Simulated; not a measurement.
# Simulated STM of Rh(100)-(3x1)-I, hollow site, part 2 of 3

Wanted: filled- and empty-state images of Rh(100)-(3x1)-I, hollow site.

Plane-wave DFT, LDA, built-in PAW (the session's first sound run).

So far, work function, upper face (eV): step 2 (relaxation) 3.98.

**3. Band densities for the images**

This step: plane-wave DFT, LDA, built-in PAW; Tersoff-Hamann images.

In the Tersoff-Hamann model the current follows the density of the states between the Fermi level and the bias, at the tip's place. That density is a faint tail, so the mesh is dense, empty bands are added and converged tightly, and narrow windows give the spectrum.

input.yaml reads:

```yaml
crystal:
  lattice:
    - [8.0610173055, 0.0, 0.0]
    - [0.0, 2.6870057685, 0.0]
    - [0.0, 0.0, 24.8452142084]
  atoms:
    - { symbol: Rh, position: [0.1666666667, 0.5, 0.3421182015] }
    - { symbol: Rh, position: [0.5000000017, 0.5, 0.3421182015] }
    - { symbol: Rh, position: [0.8333333317, 0.5, 0.3421182015] }
    - { symbol: Rh, position: [1.7e-09, 0.0, 0.4185916818] }
    - { symbol: Rh, position: [0.3333333317, 0.0, 0.4185916818] }
    - { symbol: Rh, position: [0.6666666667, 0.0, 0.4185916818] }
    - { symbol: Rh, position: [0.1666666667, 0.5, 0.4929339245] }
    - { symbol: Rh, position: [0.4991591357, 0.5, 0.4931137589] }
    - { symbol: Rh, position: [0.8341741976, 0.5, 0.4931137589] }
    - { symbol: Rh, position: [-0.0080510376, 0.0, 0.5673225569] }
    - { symbol: Rh, position: [0.3413843709, 0.0, 0.5673225569] }
    - { symbol: Rh, position: [0.6666666667, 0.0, 0.5646620368] }
    - { symbol: I, position: [0.1666666667, 0.5, 0.6434684291] }
kpoints:
  mp_grid: { grid: [8, 22, 1] }
hamiltonian:
  xc: lda
scf:
  occupations: { method: fermi_dirac, width: 0.05 }
  convergence: { dr2_threshold: 1.0e-09 }
  n_extra_bands: 26
efield:
  axis: 3
  dipole_correction: true
  ramp_position: 0.97
  ramp_width: 0.06
output:
  band_densities:
    - { e_range: [-0.3, 0] }
    - { e_range: [-1.0, 0] }
    - { e_range: [-2.0, 0] }
    - { e_range: [0, 0.3] }
    - { e_range: [0, 1.0] }
    - { e_range: [0, 2.0] }
    - { e_range: [-2.0, -1.8] }
    - { e_range: [-1.8, -1.6] }
    - { e_range: [-1.6, -1.4] }
    - { e_range: [-1.4, -1.2] }
    - { e_range: [-1.2, -1.0] }
    - { e_range: [-1.0, -0.8] }
    - { e_range: [-0.8, -0.6] }
    - { e_range: [-0.6, -0.4] }
    - { e_range: [-0.4, -0.2] }
    - { e_range: [-0.2, 0.0] }
    - { e_range: [0.0, 0.2] }
    - { e_range: [0.2, 0.4] }
    - { e_range: [0.4, 0.6] }
    - { e_range: [0.6, 0.8] }
    - { e_range: [0.8, 1.0] }
    - { e_range: [1.0, 1.2] }
    - { e_range: [1.2, 1.4] }
    - { e_range: [1.4, 1.6] }
    - { e_range: [1.6, 1.8] }
    - { e_range: [1.8, 2.0] }
  band_residual_tolerance: 0.0001
  dos: { projected: true, e_range: [-5, 4] }
  write_potential: true
  write_density: true
  volumetric_format: npy
```

Run with:

```
> dft run input.yaml --threads 4 --pin off --max-ram 6144MiB --backend cpu --events-out ev --progress --plain --runs-dir out
```

Numbers of over 12 decimals in the logs are rounded to 6 here.

Log:

```text
[...]
Crystal: 13 atoms, lattice volume = 538.147 Å³
Basis set: ecut = 420 eV, 10605 PW (Γ)
Bands: 137, of which v1, the nominal top of the filled ones, is band 111 counted from 1 (110 counted from 0)
Symmetry: 4 space group operations
[...]
k-points: 60 of 176
[...]
SCF iter   1: F=—  HF=-82691.969010 eV  |F-HF|=—  |Δ(HF+E_count)|=         —  Δρ=1.20e-2  dr2=3.41e0  ethr=1.77e-3  p=0.212 e·Å  D=7.14e-2 V/Å  ΔV_dip=-1.77 eV  dr2_dipole=6.60e-1  V_vac-E_F(+/−)=3.30/5.08 eV  ⟨swp⟩=8.2  Hψ=37486  notcnv=0  defer=277
[...]
SCF iter  12: F=-82691.799697 eV  HF=-82691.799697 eV  |F-HF|=1.21e-9  |Δ(HF+E_count)|=   2.88e-9  Δρ=1.87e-7  dr2=2.97e-10  ethr=1.00e-12  p=0.181 e·Å  D=6.07e-2 V/Å  ΔV_dip=-1.51 eV  dr2_dipole=3.09e-11  V_vac-E_F(+/−)=3.96/5.47 eV  ⟨swp⟩=19.0  Hψ=35552  notcnv=0
SCF 1 converged in 12 iterations: F = -82691.799697 eV  dr2 = 2.97e-10
[...]
NSCF: frozen V_eff on 15 k-points
efield: sawtooth ramp at fractional position 0.9700 (kept from the solve that this one continues, or follows in the run), width 0.0600; the density the first Hamiltonian is built on has a dipole p = 0.181 e·Å; the dipole correction subtracts the counter field D = 6.07e-2 V/Å, which shifts the + side's vacuum level by -1.51 eV against the − side's; the planar-averaged density in the ramp window peaks in size at 7.2e-6 e/Å³
[...]
SCF converged after 12 iterations
Free energy (F): -82691.799697 eV
[...]
Internal energy: -82691.630091 eV  (E = F + TS)
E sigma→0 (E₀):  -82691.714894 eV
Entropy (-TS):   -0.169606 eV (-13.047 meV/atom)
Fermi energy:    4.375122 eV
Dipole field:    D = 0.060739 V/Å  (p = 0.180637 e·Å, saw-weighted, corrected)
Work function:   Φ+ = 3.9580 eV   Φ− = 5.4671 eV
[...]
--- Band table (eV; the first three rows and the last of 60) ---
  k-point 0: bands = [... 107 lower, 4.0361, 4.0685, 4.2071, 4.2389, 4.4017, 4.4286, 4.4707, 4.4825, ... 22 higher]
  k-point 1: bands = [... 107 lower, 3.9844, 4.0932, 4.2428, 4.2565, 4.3974, 4.4556, 4.4883, 4.6281, ... 22 higher]
  k-point 2: bands = [... 107 lower, 3.9867, 4.0563, 4.1924, 4.3357, 4.3611, 4.4017, 4.4685, 4.4902, ... 22 higher]
  k-point 59: bands = [... 107 lower, 4.7534, 4.8071, 4.9109, 4.9312, 4.9350, 5.1928, 5.2349, 5.3541, ... 22 higher]
--- Band densities, each state counted as filled ---
  window                                       electrons  max residual (eV)  cut levels
  e_range: [-0.3, 0]                            6.806818             4.4e-6           0
  e_range: [-1, 0]                             20.943182             4.4e-6           0
  e_range: [-2, 0]                             40.704545             4.4e-6           0
  e_range: [0, 0.3]                             4.943182             3.5e-5           0
  e_range: [0, 1]                              17.795455             5.0e-5           0
  e_range: [0, 2]                              21.750000             4.9e-5           0
  e_range: [-2, -1.8]                           3.693182             2.5e-6           0
  e_range: [-1.8, -1.6]                         5.011364             2.5e-6           0
  e_range: [-1.6, -1.4]                         3.977273             2.5e-6           0
  e_range: [-1.4, -1.2]                         3.340909             2.5e-6           0
  e_range: [-1.2, -1]                           3.738636             2.2e-6           0
  e_range: [-1, -0.8]                           4.136364             2.3e-6           0
  e_range: [-0.8, -0.6]                         4.125000             2.4e-6           0
  e_range: [-0.6, -0.4]                         3.545455             2.4e-6           0
  e_range: [-0.4, -0.2]                         4.215909             2.4e-6           0
  e_range: [-0.2, 0]                            4.920455             4.4e-6           0
  e_range: [0, 0.2]                             3.363636             3.2e-5           0
  e_range: [0.2, 0.4]                           4.170455             4.4e-5           0
  e_range: [0.4, 0.6]                           4.295455             5.0e-5           0
  e_range: [0.6, 0.8]                           3.965909             4.9e-5           0
  e_range: [0.8, 1]                             2.000000             3.3e-5           0
  e_range: [1, 1.2]                             0.909091             4.7e-5           0
  e_range: [1.2, 1.4]                           0.943182             3.4e-5           0
  e_range: [1.4, 1.6]                           0.943182             2.9e-5           0
  e_range: [1.6, 1.8]                           0.409091             2.3e-5           0
  e_range: [1.8, 2]                             0.750000             2.8e-5           0
```

Wall time 8.5 min (4 threads of Arm Neoverse N1, shared host); peak memory 4.7 GiB.

Numbers from this step:

* energy at zero smearing: -82691.7149 eV
* work function, upper face: 3.958 eV
* work function, lower face: 5.467 eV
* dipole along the normal: 0.1806 e·Å
* decay constant at -0.3 V: 1.207 Å⁻¹
* decay constant at -1 V: 1.228 Å⁻¹
* decay constant at -2 V: 1.260 Å⁻¹
* decay constant at +0.3 V: 1.121 Å⁻¹
* decay constant at +1 V: 1.074 Å⁻¹
* decay constant at +2 V: 0.9227 Å⁻¹
* step between the vacuum levels: -1.509 eV

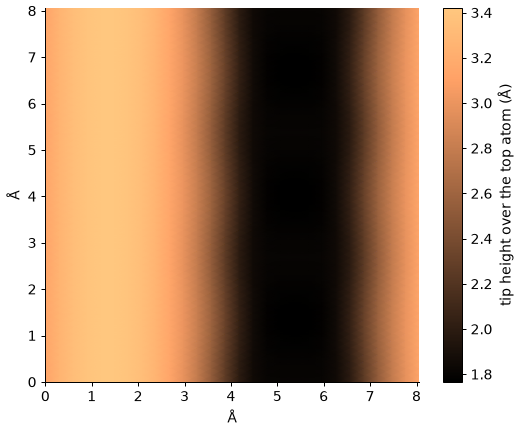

Tip height over the top atom over a1 and a2. Constant current at the density 3.435e-05 e/Å^3, sample bias +0.3 V. The cell is repeated, with its origin at the lower left corner.

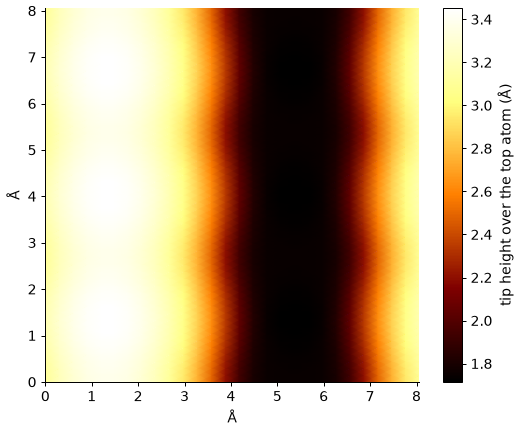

Tip height over the top atom over a1 and a2. Constant current at the density 1.382e-04 e/Å^3, sample bias +1 V. The cell is repeated, with its origin at the lower left corner.

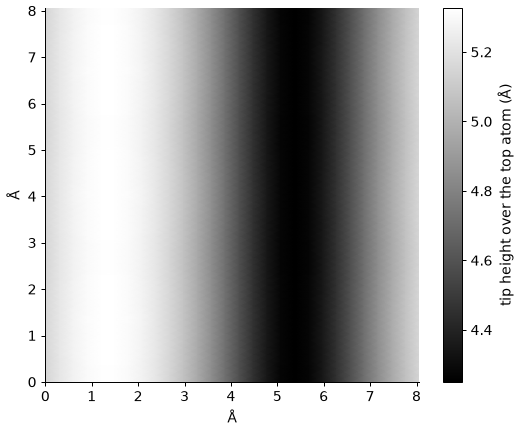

Tip height over the top atom over a1 and a2. Constant current at the density 9.870e-06 e/Å^3, sample bias +2 V. The cell is repeated, with its origin at the lower left corner.

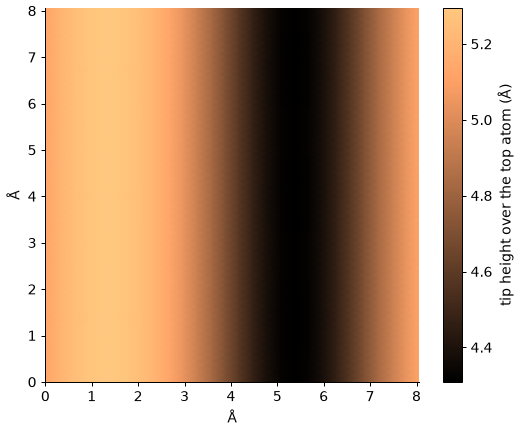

Tip height over the top atom over a1 and a2. Constant current at the density 5.571e-07 e/Å^3, sample bias -2 V. The cell is repeated, with its origin at the lower left corner.

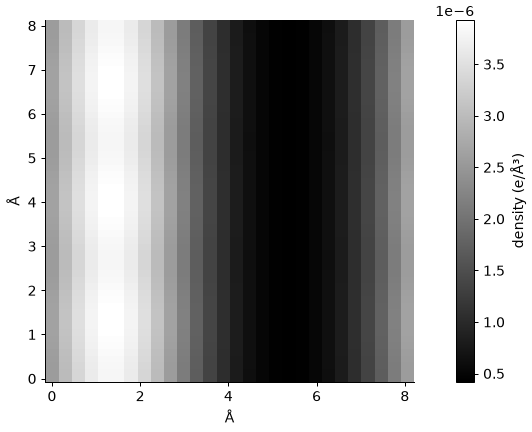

Density over a1 and a2. Constant height 5 Å over the top atom, sample bias +1 V. The cell is repeated, with its origin at the lower left corner.

Local density of states 4 A over the top atom against energy, zero at the Fermi level; values in e/(Å³ eV):

```csv
energy (eV),mean over the cell,over I (atom 13),over Rh (atom 10)
-1.90,2.5e-6,7.8e-6,3.1e-6
-1.70,2.2e-6,6.7e-6,2.6e-6
-1.50,2.2e-6,6.2e-6,2.8e-6
-1.30,1.8e-6,5.0e-6,2.3e-6
-1.10,2.4e-6,6.8e-6,3.3e-6
-0.90,3.0e-6,7.0e-6,4.3e-6
-0.70,3.1e-6,6.7e-6,4.3e-6
-0.50,4.2e-6,1.0e-5,5.7e-6
-0.30,6.9e-6,1.6e-5,9.5e-6
-0.10,5.6e-6,1.0e-5,7.7e-6
0.10,9.9e-6,2.1e-5,1.4e-5
0.30,1.7e-5,4.3e-5,2.3e-5
0.50,1.1e-5,2.8e-5,1.4e-5
0.70,1.8e-5,4.0e-5,2.4e-5
0.90,2.3e-5,6.1e-5,3.0e-5
1.10,2.4e-5,5.8e-5,3.3e-5
1.30,3.5e-5,7.2e-5,4.7e-5
1.50,5.4e-5,1.2e-4,7.3e-5
1.70,3.9e-5,8.7e-5,5.2e-5
1.90,7.6e-5,1.4e-4,9.8e-5
```

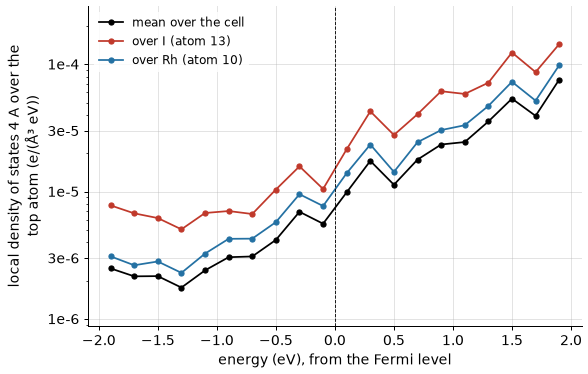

Local density of states 4 A over the top atom against energy.

States from 0 to 2 eV. Table of planar mean of the window's density by height over the top atom:

```csv
height over the top atom (Å),planar mean of the window's density (e/Å³)
1.50,0.00565
1.75,0.00373
2.00,0.00242
2.25,0.00155
2.50,9.9e-4
2.75,6.2e-4
3.00,3.9e-4
3.25,2.5e-4
3.50,1.6e-4
3.75,9.8e-5
4.00,6.2e-5
4.25,3.9e-5
4.50,2.5e-5
4.75,1.6e-5
5.00,9.9e-6
5.25,6.3e-6
5.50,4.0e-6
5.75,2.6e-6
6.00,1.7e-6
6.25,1.1e-6
6.50,6.9e-7
6.75,4.4e-7
7.00,2.9e-7
```

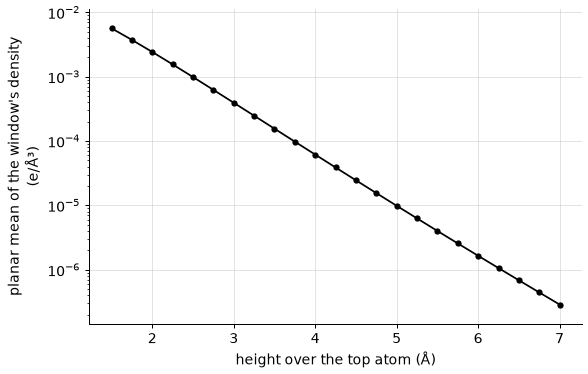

Planar mean of the window's density, plotted against height over the top atom.

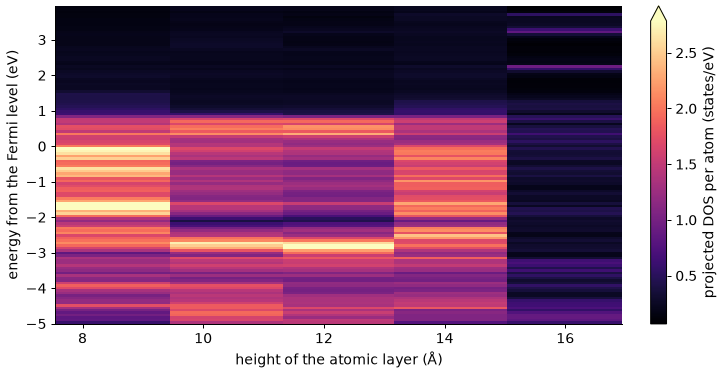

Projected DOS per atom over height of the atomic layer and energy from the Fermi level. Layers: Rh3 Rh3 Rh3 Rh3 I from below.

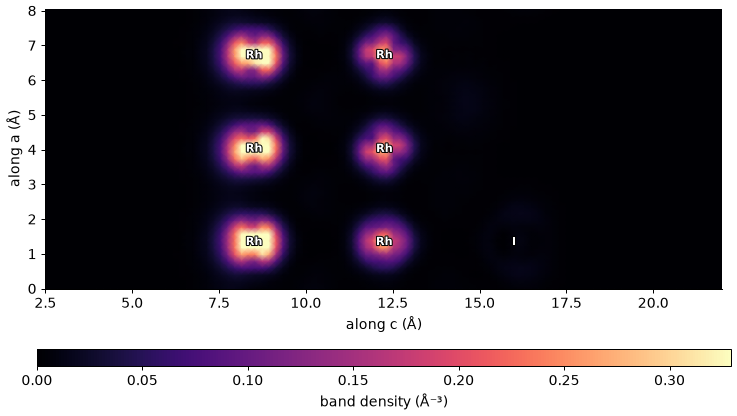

Band density in the ca plane at fractional y = 0.500, with atoms of Rh and I within 0.2 Å of it. The far vacuum is left out of the map.

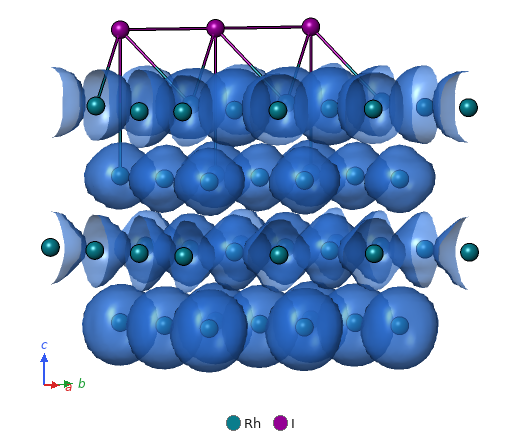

Surface of band density = 0.048 Å⁻³, which holds about 70 % of the integral of its size. 1×3×1 cells are drawn. Bonds to atoms that aren't drawn are left out.

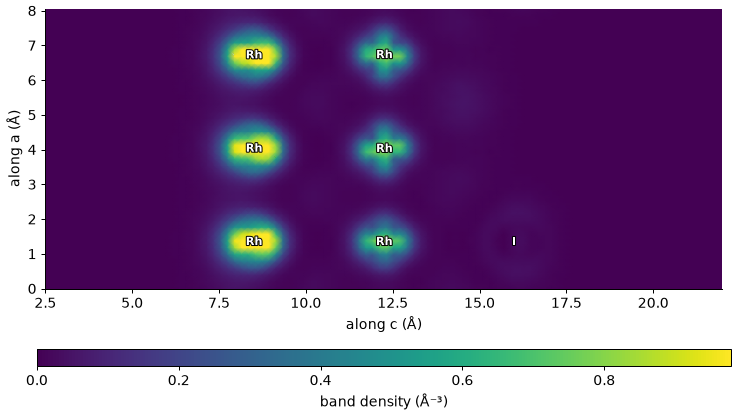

Band density in the ca plane at fractional y = 0.500, with atoms of Rh and I within 0.2 Å of it. The far vacuum is left out of the map.

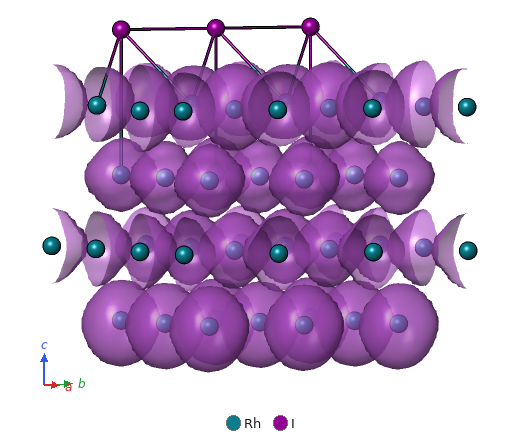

Surface of band density = 0.13 Å⁻³, which holds about 70 % of the integral of its size. 1×3×1 cells are drawn. Bonds to atoms that aren't drawn are left out.

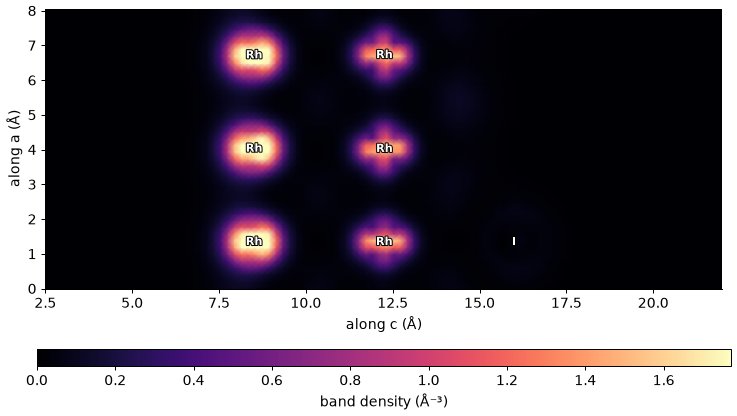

Band density in the ca plane at fractional y = 0.500, with atoms of Rh and I within 0.2 Å of it. The far vacuum is left out of the map.

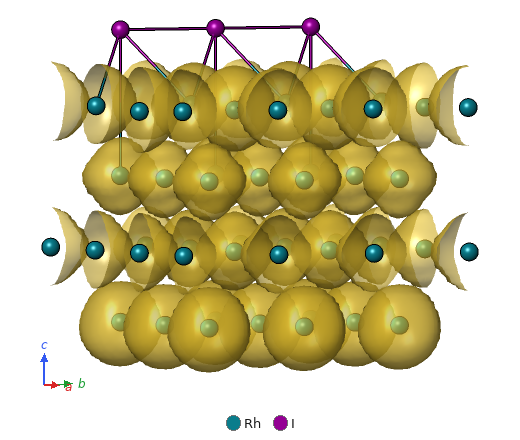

Surface of band density = 0.22 Å⁻³, which holds about 70 % of the integral of its size. 1×3×1 cells are drawn. Bonds to atoms that aren't drawn are left out.

By hand: a state at energy E under a flat barrier decays with κ = 0.512 √(barrier in eV) Å⁻¹. For the window at +0.3 V the mean barrier is 3.96 − (+0.15) = 3.81 eV, so κ = 1.00 Å⁻¹ for states at the zone centre; the fit gives 1.12 Å⁻¹. It is larger, as for states with momentum along the surface, which decay faster.

Over the biases and setpoints the corrugation runs from 0.79 to 1.7 Å.

(Continued in part 3 of 3.)

[Logs are printed without paths, hosts, clocks, repeated set-up lines and the standing remarks that a program may print on its own settings, such as how far it seeks lower states.]

[Hosts, paths, dates, database ids (printed as entryN), source tags and the programs' standing remarks are cut or masked in the printed files.]
